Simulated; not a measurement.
# Wurtzite SiC, size series (72 atoms): geometry optimisation

Wanted: the relaxed structure of wurtzite SiC, size series (72 atoms) and its electronic structure.

Main program and level: unnamed code; Kohn-Sham DFT, PBE, PAW (set soft_2), plane waves.

## (1) Set-up

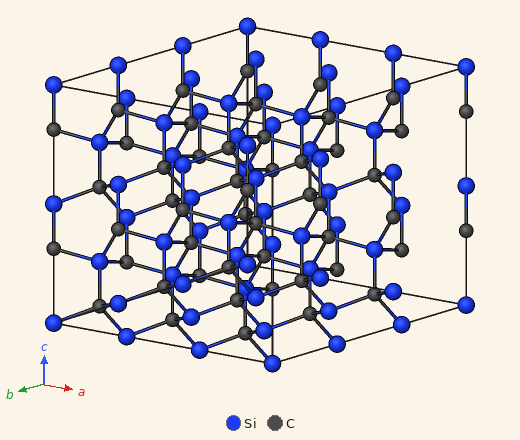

Start, viewed from a free direction; silicon blue, carbon dark grey. Bonds to atoms that aren't drawn are left out. Some periodic images of atoms are drawn too.

The cell holds 72 atoms: 36 Si and 36 C. Cell: a = 9.228 Å, b = 9.228 Å, c = 10.096 Å, α = 90.0°, β = 90.0°, γ = 120.0°. It derives from SiC (wurtzite), repeated 3×3×2. Wurtzite SiC (a = 3.076 Å, c = 5.048 Å), 3 x 3 x 2 conventional cells; ideal positions.

Before any run, some limits are plain. The Brillouin zone is sampled at Γ only, in a cell whose shortest periodic width is 8 Å.

## (2) Single point at the start

The forces at the start show how far the geometry lies from a minimum of this functional.

File input.yaml:

```yaml
crystal:
  lattice:
    - [9.228, 0.0, 0.0]
    - [-4.614, 7.99168, 0.0]
    - [0.0, 0.0, 10.096]
  atoms:
    - { symbol: Si, position: [0.0, 0.0, 0.0] }
    - { symbol: C, position: [0.11111, 0.22222, 0.0625] }
    - { symbol: Si, position: [0.11111, 0.22222, 0.25] }
    - { symbol: C, position: [0.0, 0.0, 0.3125] }
    - { symbol: Si, position: [0.0, 0.0, 0.5] }
    - { symbol: C, position: [0.11111, 0.22222, 0.5625] }
    - { symbol: Si, position: [0.11111, 0.22222, 0.75] }
    - { symbol: C, position: [0.0, 0.0, 0.8125] }
    - { symbol: Si, position: [0.0, 0.33333, 0.0] }
    - { symbol: C, position: [0.11111, 0.55556, 0.0625] }
    - { symbol: Si, position: [0.11111, 0.55556, 0.25] }
    - { symbol: C, position: [0.0, 0.33333, 0.3125] }
    - { symbol: Si, position: [0.0, 0.33333, 0.5] }
    - { symbol: C, position: [0.11111, 0.55556, 0.5625] }
    - { symbol: Si, position: [0.11111, 0.55556, 0.75] }
    - { symbol: C, position: [0.0, 0.33333, 0.8125] }
    - { symbol: Si, position: [0.0, 0.66667, 0.0] }
    - { symbol: C, position: [0.11111, 0.88889, 0.0625] }
    - { symbol: Si, position: [0.11111, 0.88889, 0.25] }
    - { symbol: C, position: [0.0, 0.66667, 0.3125] }
    - { symbol: Si, position: [0.0, 0.66667, 0.5] }
    - { symbol: C, position: [0.11111, 0.88889, 0.5625] }
    - { symbol: Si, position: [0.11111, 0.88889, 0.75] }
    - { symbol: C, position: [0.0, 0.66667, 0.8125] }
    - { symbol: Si, position: [0.33333, 0.0, 0.0] }
    - { symbol: C, position: [0.44444, 0.22222, 0.0625] }
    - { symbol: Si, position: [0.44444, 0.22222, 0.25] }
    - { symbol: C, position: [0.33333, 0.0, 0.3125] }
    - { symbol: Si, position: [0.33333, 0.0, 0.5] }
    - { symbol: C, position: [0.44444, 0.22222, 0.5625] }
    - { symbol: Si, position: [0.44444, 0.22222, 0.75] }
    - { symbol: C, position: [0.33333, 0.0, 0.8125] }
    - { symbol: Si, position: [0.33333, 0.33333, 0.0] }
    - { symbol: C, position: [0.44444, 0.55556, 0.0625] }
    - { symbol: Si, position: [0.44444, 0.55556, 0.25] }
    - { symbol: C, position: [0.33333, 0.33333, 0.3125] }
    - { symbol: Si, position: [0.33333, 0.33333, 0.5] }
    - { symbol: C, position: [0.44444, 0.55556, 0.5625] }
    - { symbol: Si, position: [0.44444, 0.55556, 0.75] }
    - { symbol: C, position: [0.33333, 0.33333, 0.8125] }
    - { symbol: Si, position: [0.33333, 0.66667, 0.0] }
    - { symbol: C, position: [0.44444, 0.88889, 0.0625] }
    - { symbol: Si, position: [0.44444, 0.88889, 0.25] }
    - { symbol: C, position: [0.33333, 0.66667, 0.3125] }
    - { symbol: Si, position: [0.33333, 0.66667, 0.5] }
    - { symbol: C, position: [0.44444, 0.88889, 0.5625] }
    - { symbol: Si, position: [0.44444, 0.88889, 0.75] }
    - { symbol: C, position: [0.33333, 0.66667, 0.8125] }
    - { symbol: Si, position: [0.66667, 0.0, 0.0] }
    - { symbol: C, position: [0.77778, 0.22222, 0.0625] }
    - { symbol: Si, position: [0.77778, 0.22222, 0.25] }
    - { symbol: C, position: [0.66667, 0.0, 0.3125] }
    - { symbol: Si, position: [0.66667, 0.0, 0.5] }
    - { symbol: C, position: [0.77778, 0.22222, 0.5625] }
    - { symbol: Si, position: [0.77778, 0.22222, 0.75] }
    - { symbol: C, position: [0.66667, 0.0, 0.8125] }
    - { symbol: Si, position: [0.66667, 0.33333, 0.0] }
    - { symbol: C, position: [0.77778, 0.55556, 0.0625] }
    - { symbol: Si, position: [0.77778, 0.55556, 0.25] }
    - { symbol: C, position: [0.66667, 0.33333, 0.3125] }
    - { symbol: Si, position: [0.66667, 0.33333, 0.5] }
    - { symbol: C, position: [0.77778, 0.55556, 0.5625] }
    - { symbol: Si, position: [0.77778, 0.55556, 0.75] }
    - { symbol: C, position: [0.66667, 0.33333, 0.8125] }
    - { symbol: Si, position: [0.66667, 0.66667, 0.0] }
    - { symbol: C, position: [0.77778, 0.88889, 0.0625] }
    - { symbol: Si, position: [0.77778, 0.88889, 0.25] }
    - { symbol: C, position: [0.66667, 0.66667, 0.3125] }
    - { symbol: Si, position: [0.66667, 0.66667, 0.5] }
    - { symbol: C, position: [0.77778, 0.88889, 0.5625] }
    - { symbol: Si, position: [0.77778, 0.88889, 0.75] }
    - { symbol: C, position: [0.66667, 0.66667, 0.8125] }
kpoints:
  mp_grid: { grid: [1, 1, 1] }
hamiltonian:
  xc: pbe
scf:
  occupations: { method: gaussian, width: 0.05 }
output:
  forces: true
```

Run with:

```
$ dft run input.yaml --threads 4 --pin off --max-ram 8192MiB --backend cpu --events-out ev --progress --plain --runs-dir out
```

Numbers of over 12 decimals in the logs are rounded to 6 here.

The program printed:

```text
Warning: the atoms were moved onto the symmetric positions of the space group found under crystal.symmetry.tolerance 1.0e-5 (fractional; no operation is sought that the atoms, as they stand in a round, miss by more than twice it, and no atom is moved by as much as it), and the run uses the moved positions. [...]
Engine: dft, x86_64-unknown-linux-gnu
Pseudopotentials: kind: paw
Pseudopotential: Si, paw, valence charge 4, recommended cutoff 420 eV (normal), Si.paw
Pseudopotential: C, paw, valence charge 4, recommended cutoff 420 eV (normal), C.paw
[... 5 lines on functional and potentials left out ...]
Crystal: 72 atoms, lattice volume = 744.552 Å³
Basis set: ecut = 420 eV, 14493 PW (Γ), exchange–correlation on 128×128×144 points (8 copies of the dense FFT grid, shifted against one another)
Bands: 216, of which v1, the nominal top of the filled ones, is band 144 counted from 1 (143 counted from 0)
Symmetry: 216 space group operations
Space group: P63mc (ITA 186), of the structure as read, at distance tolerance 9.1e-5 Å
k-points: 1
[... 5 lines on functional and potentials left out ...]
Initial density: superposition of atomic densities (neutral atoms: chi_scale 0, normalization atom), corrected by the library's trained network
Initial wavefunctions: pseudopotential atomic-orbital guess
Functional: x = pbe(κ = 0.804, μ = 0.219515), c = pbe(β = 0.066725)
SCF iter   1: F=—  HF=-31928.357258 eV  |F-HF|=—  |Δ(HF+E_count)|=         —  Δρ=6.09e-3  dr2=1.79e-1  ethr=1.77e-3  ⟨swp⟩=6.0  Hψ=952  notcnv=0  defer=7
preconditioner: auto → Resta (q_TF=auto, 2.329 Å⁻¹)  ε∞=4.9  [insulator: Δε(μ)=2.224 eV  Ē_g=11.647 eV  σ=0.050 eV  W_gap=1.00  n_scr=156 (ndim 8)  ℏωp=23.1 eV  f_vac=0.000  D(μ)=0.00/eV (n_scr^D=0)  ε∞_Penn≈4.9]
SCF iter   2: F=—  HF=-31928.326709 eV  |F-HF|=—  |Δ(HF+E_count)|=   3.05e-2  Δρ=3.03e-3  dr2=3.70e-2  ethr=6.22e-5  ⟨swp⟩=2.0  Hψ=305  notcnv=0  defer=44
SCF iter   3: F=—  HF=-31928.325030 eV  |F-HF|=—  |Δ(HF+E_count)|=   1.68e-3  Δρ=6.48e-4  dr2=2.13e-3  ethr=1.28e-5  ⟨swp⟩=2.0  Hψ=296  notcnv=0  defer=13
automatic band count: iteration 3 solves 166 bands in place of 216: the levels show a gap, and the empty bands left out lie too high to hold charge; the band table lists the bands solved (type scf.n_extra_bands for more)
SCF iter   4: F=—  HF=-31928.325469 eV  |F-HF|=—  |Δ(HF+E_count)|=   4.39e-4  Δρ=9.78e-5  dr2=5.65e-5  ethr=7.41e-7  ⟨swp⟩=2.0  Hψ=296  notcnv=0  defer=13
SCF iter   5: F=—  HF=-31928.326657 eV  |F-HF|=—  |Δ(HF+E_count)|=   1.19e-3  Δρ=1.18e-5  dr2=8.93e-7  ethr=1.96e-8  ⟨swp⟩=2.0  Hψ=277  notcnv=0  defer=13
SCF iter   6: F=-31928.326657 eV  HF=-31928.326657 eV  |F-HF|=1.19e-8  |Δ(HF+E_count)|=   7.88e-7  Δρ=2.15e-6  dr2=3.23e-8  ethr=3.47e-11  ⟨swp⟩=5.0  Hψ=604  notcnv=0
SCF 1 converged in 6 iterations: F = -31928.326657 eV  dr2 = 3.23e-8
  greatest PAW one-centre occupation: 0.637 electrons in one spin orbital (limit 2), on the C atom at site 71 (counted from 0), in its partial waves of l = 0
SCF converged after 6 iterations
Free energy (F): -31928.326657 eV
Harris-Foulkes:  -31928.326657 eV  (|F-HF|=1.19e-8)
Internal energy: -31928.326657 eV  (E = F + TS)
E sigma→0 (E₀):  -31928.326657 eV
Fermi energy:    10.820715 eV
--- Per-component energies (eV) ---
  E_band       = 1062.019013
  E_kinetic    = 4923.742029
  E_local      = -3819.486707  (includes V_loc(G=0)·N_el)
  E_nonlocal   = 1857.491014
  E_hartree    = 1188.844671
  E_xc         = -3800.286397
  E_vxc        = -3940.551202  (∫ρ·V_xc dr)
  E_paw        = -22039.358550  (= ΣΔE_a)
  E_vpaw       = -336.870582  (= ΣTr[D̂ρ^β])
  E_aug_tail   = 0.000491  (compensation charges beyond the density's cutoff)
  E_ewald      = -10239.273209
  E_smearing   = -0.000000  (= −TS)
  E_closure    = -0.000000  (closes the sum)
  Σ components = -31928.326657   (vs F -31928.326657, Δ=0.00e0)
--- Forces (eV/Å), atoms counted from 1 ---
  atom   1  Si    -0.00000000     0.00000000     0.23432137
  atom   2  C     -0.00000000    -0.00000000    -0.23432122
  atom   3  Si     0.00000000     0.00000000     0.23432137
  atom   4  C     -0.00000000    -0.00000000    -0.23432122
  atom   5  Si    -0.00000000     0.00000000     0.23432137
  atom   6  C      0.00000000    -0.00000000    -0.23432122
  atom   7  Si     0.00000000     0.00000000     0.23432137
  atom   8  C     -0.00000000    -0.00000000    -0.23432122
  atom   9  Si    -0.00000000     0.00000000     0.23432137
  atom  10  C     -0.00000000    -0.00000000    -0.23432122
  atom  11  Si    -0.00000000     0.00000000     0.23432137
  atom  12  C      0.00000000    -0.00000000    -0.23432122
  atom  13  Si    -0.00000000     0.00000000     0.23432137
  atom  14  C     -0.00000000    -0.00000000    -0.23432122
[...]
atom  71  Si     0.00000000     0.00000000     0.23432137
  atom  72  C      0.00000000    -0.00000000    -0.23432122
  max |Σ_I F_I| component: 5.33e-6 eV/Å
```

Elapsed: 1.6 s, on 4 threads of Intel Xeon 6975P-C (Granite Rapids), shared host; peak memory 0.85 GiB.

The program notes that positions were snapped to a detected symmetry.

The run gave:

| Item | Value |
| --- | --- |
| free energy | -31928.3267 eV |
| free energy per atom | -443.4490 eV/atom |
| SCF cycles | 6 |
| r.m.s. force component | 0.1353 eV/Å |
| longest force | 0.2343 eV/Å |
| Fermi energy | 10.82 eV |

The r.m.s. force component of 0.14 eV/Å sets the starting point.

Length of the force by element:

```
element  coordination  atoms  mean length of the force (eV/Å)  spread  least   most
      C           all     36                            0.234       0  0.234  0.234
     Si           all     36                            0.234       0  0.234  0.234
```

## (3) Relaxation

The atoms are relaxed in the fixed cell, aiming at the force tolerance of the input.

Changes to input.yaml since step 2:

```diff
@@ -15 +15,4 @@
   forces: true
+relax:
+  f_tol: 0.05
+  max_steps: 120
```

The program printed:

```text
[...]
Crystal: 72 atoms, lattice volume = 744.552 Å³
Basis set: ecut = 420 eV, 14493 PW (Γ), exchange–correlation on 128×128×144 points (8 copies of the dense FFT grid, shifted against one another)
Bands: 216, of which v1, the nominal top of the filled ones, is band 144 counted from 1 (143 counted from 0)
Symmetry: 216 space group operations
[...]
k-points: 1
[...]
SCF iter   1: F=—  HF=-31928.357268 eV  |F-HF|=—  |Δ(HF+E_count)|=         —  Δρ=6.09e-3  dr2=1.79e-1  ethr=1.77e-3  ⟨swp⟩=6.0  Hψ=952  notcnv=0  defer=8
[...]
SCF iter   6: F=-31928.326657 eV  HF=-31928.326657 eV  |F-HF|=1.30e-8  |Δ(HF+E_count)|=   7.37e-7  Δρ=2.09e-6  dr2=3.16e-8  ethr=3.12e-10  ⟨swp⟩=1.0  Hψ=516  notcnv=0
SCF 1 converged in 6 iterations: F = -31928.326657 eV  dr2 = 3.16e-8
[...]
relax step   1: F+E_penalty+E_count = -31928.32665732 eV  Δ(F+E_penalty+E_count) = +0.000e0 eV  max|allowed force component| = 2.343e-1 eV/Å  Δτ_max = 0.0000 Å  (6 SCF iters, dr2 threshold 6.25e-5 eV, accepted)
[...]
relax step   2: F+E_penalty+E_count = -31928.35847607 eV  Δ(F+E_penalty+E_count) = -3.182e-2 eV  max|allowed force component| = 1.522e-1 eV/Å  Δτ_max = 0.0023 Å  (4 SCF iters, dr2 threshold 3.43e-6 eV, accepted)
[...]
relax step   3: F+E_penalty+E_count = -31928.38218623 eV  Δ(F+E_penalty+E_count) = -2.371e-2 eV  max|allowed force component| = 3.387e-3 eV/Å  Δτ_max = 0.0043 Å  (5 SCF iters, accepted)
SCF converged after 5 iterations
Free energy (F): -31928.382186 eV
[...]
Internal energy: -31928.382186 eV  (E = F + TS)
E sigma→0 (E₀):  -31928.382186 eV
Fermi energy:    10.831007 eV
[...]
--- Forces (eV/Å), atoms counted from 1 ---
  atom   1  Si    -0.00000000     0.00000000     0.00338278
  atom   2  C     -0.00000000    -0.00000000    -0.00339170
  atom   3  Si     0.00000000     0.00000000     0.00338278
  atom   4  C     -0.00000000    -0.00000000    -0.00339170
  atom   5  Si     0.00000000     0.00000000     0.00338278
  atom   6  C     -0.00000000    -0.00000000    -0.00339170
  atom   7  Si    -0.00000000     0.00000000     0.00338278
  atom   8  C      0.00000000    -0.00000000    -0.00339170
  atom   9  Si     0.00000000     0.00000000     0.00338278
  atom  10  C     -0.00000000    -0.00000000    -0.00339170
  atom  11  Si    -0.00000000     0.00000000     0.00338278
  atom  12  C      0.00000000    -0.00000000    -0.00339170
  atom  13  Si     0.00000000     0.00000000     0.00338278
  atom  14  C     -0.00000000    -0.00000000    -0.00339170
[...]
atom  71  Si     0.00000000     0.00000000     0.00338278
  atom  72  C      0.00000000    -0.00000000    -0.00339170
  max |Σ_I F_I| component: 3.21e-4 eV/Å
--- Relaxed structure (3 steps of the walk, 3 accepted, 0 SCFs on fresh bases) ---
  F+E_penalty+E_count = -31928.38218623 eV   max|allowed force component| = 3.387e-3 eV/Å
  atoms:
    - { symbol: Si, position: [-3.774689999899006e-17, -1.8995749504052626e-17, 0.000648693] }
    - { symbol: C, position: [0.111111, 0.222222, 0.061851] }
    - { symbol: Si, position: [0.111111, 0.222222, 0.250649] }
    - { symbol: C, position: [-3.7762063842231356e-17, -1.9026077190535215e-17, 0.311851] }
[...]
- { symbol: C, position: [0.666667, 0.666667, 0.811851] }
```

The job ended after 3.7 s (4 threads; peak memory 0.87 GiB).

Step by step:

| step | energy less that of the first step (eV) | largest force component (eV/Å) |
| --- | --- | --- |
| 1 | 0.0000 | 0.2343 |
| 2 | -0.0318 | 0.1522 |
| 3 | -0.0555 | 0.0034 |

Forces are held to the 216 operations that the run works with; a distortion that breaks them can't arise in this run.

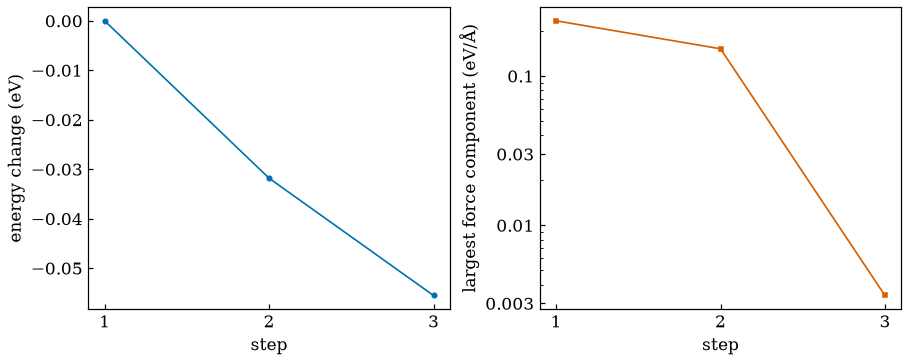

Energy and largest force along the relaxation.

The relaxation changed the energy by -0.771 meV/atom, and atoms moved by 0.0065 Å r.m.s., 0.0065 Å at most.

## (4) Local order after relaxation

Bonds before and after, by the cutoffs listed below:

| pair | bonds before | bonds after | mean before (Å) | mean after (Å) | spread before (Å) | spread after (Å) |
| --- | --- | --- | --- | --- | --- | --- |
| C-Si | 144 | 144 | 1.887 | 1.887 | 0.004 | 0.011 |

Density 3.22 g/cm³, 10.34 Å³ an atom.

g(r), total and by pair (bins of 0.2 Å):

```csv
r (Å),total,C-C,C-Si,Si-Si
1.80,3.51,0.00,7.00,0.00
2.00,1.11,0.00,2.22,0.00
2.20,0.00,0.00,0.00,0.00
2.40,0.00,0.00,0.00,0.00
2.60,0.00,0.00,0.00,0.00
2.80,0.00,0.00,0.00,0.00
3.00,5.20,10.45,0.00,10.45
3.20,0.42,0.00,0.84,0.00
3.40,0.00,0.00,0.00,0.00
3.60,2.82,0.00,5.65,0.00
3.80,0.00,0.00,0.00,0.00
4.00,0.00,0.00,0.00,0.00
4.20,0.00,0.00,0.00,0.00
4.40,2.58,2.58,2.58,2.58
4.60,0.00,0.00,0.00,0.00
4.80,1.65,0.00,3.29,0.00
5.00,0.33,0.65,0.00,0.65
5.20,0.00,0.00,0.00,0.00
5.40,2.61,5.20,0.00,5.20
5.60,1.15,0.00,2.30,0.00
5.80,0.00,0.00,0.00,0.00
6.00,1.76,2.81,0.70,2.81
6.20,1.29,1.29,1.29,1.29
6.40,1.78,0.00,3.57,0.00
6.60,0.28,0.00,0.56,0.00
6.80,1.04,2.09,0.00,2.09
7.00,0.60,0.00,1.20,0.00
7.20,0.24,0.00,0.49,0.00
```

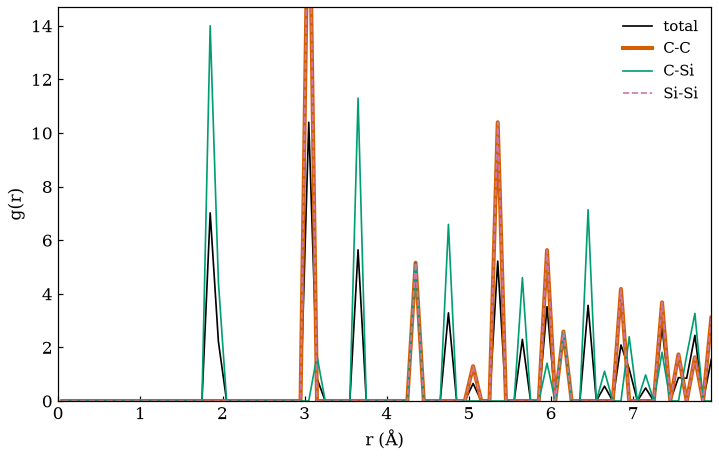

Pair distribution functions, with peaks cut at 14.

Bonds by pair of elements; cutoffs follow the first minimum of g(r), held within bounds set by covalent radii, and pairs that aren't listed don't count as bonded:

```
pair A-B  cutoff (Å)  bonds  mean length (Å)  spread (Å)  shortest (Å)  B about A  A about B
    C-Si        2.28    144             1.89       0.011          1.88          4          4
```

How many atoms have how many bonded neighbours:

```csv
element,mean,4
C,4,36
Si,4,36
```

Bond angles, per cent of each kind in bins of 5°:

```csv
angle (°),C-Si-C,Si-C-Si
105–110,100.0,100.0
```

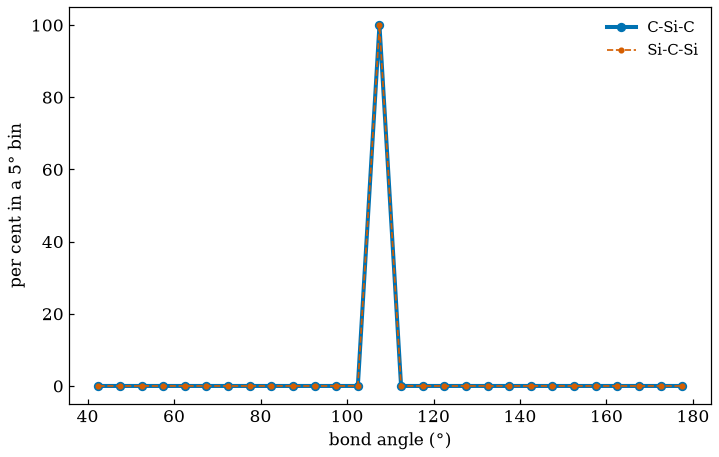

Distributions of the most common bond angles.

Bond angles (no mean is given where the spread exceeds 20°):

```csv
angle,count,mean (°),spread (°)
C-Si-C,216,110,0.3
Si-C-Si,216,110,0.3
```

Rings of the network by King's shortest-path rule, up to 12 atoms, one path for each pair of neighbours; H, halogens, alkali and alkaline-earth atoms are left out, and the last column divides by all other atoms, bonded or not:

```csv
ring size (atoms),rings,per network atom
6,139,1.93
```

By these cutoffs all C atoms have 4 and all Si atoms have 4 bonded neighbours. The C-Si-C angle averages 110° with a spread of 0.3°. All rings counted have 6 atoms.

[end of part 1 of 2]

[Logs are printed without paths, hosts, clocks, repeated set-up lines and the standing remarks that a program may print on its own settings, such as how far it seeks lower states.]

[Hosts, paths, dates, database ids (printed as entryN), source tags and the programs' standing remarks are cut or masked in the printed files.]
